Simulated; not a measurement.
# Infrared spectrum of SrHfO₃ from first principles

SrHfO₃, orthorhombic, space group Imma (No. 74); a = 5.769 Å, b = 8.100 Å and c = 5.786 Å. Zone-centre modes computed with PBEsol by linear response, at the computed lattice constants. Each line is drawn with a width of 10 cm⁻¹, chosen for the plot; the lines are those of transverse modes, and the longitudinal ones of polar modes lie higher.

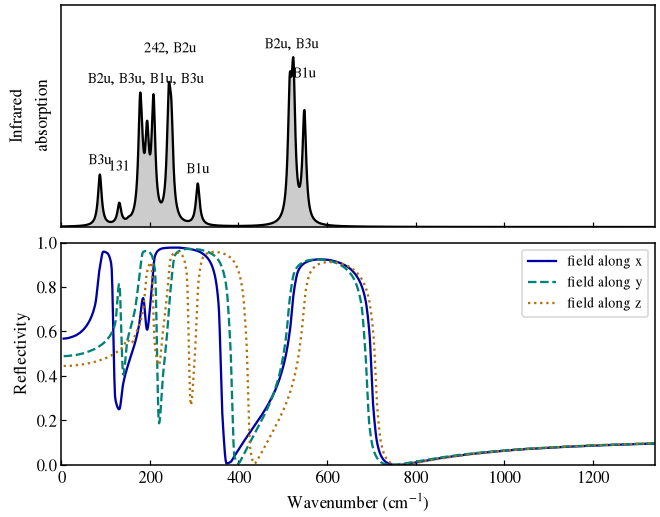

## Exercises

1. At which wavenumber is the strongest infrared line?
2. How many lines does the infrared spectrum show, counting those above 3 % of the strongest?

## Answers

1. 524.1 cm⁻¹.
2. 12, although there are 27 optical modes at the zone centre.

With the field along x more than 80 % of the light is reflected from about 80 to 115 cm⁻¹, from about 205 to 350 cm⁻¹ and from about 525 to 680 cm⁻¹: reststrahlen bands. The reflectivity treats each mode as an oscillator whose damping is assumed to be 2 % of its frequency.

The structure was drawn up for calculations; no measured crystal of this kind stands behind it.

Run time: 14 min on 4 threads of Arm Neoverse V1, shared host (DFPT phonons, PBEsol, SrHfO3, 10 atoms, k-mesh 6×6×6, cutoff 420 eV).
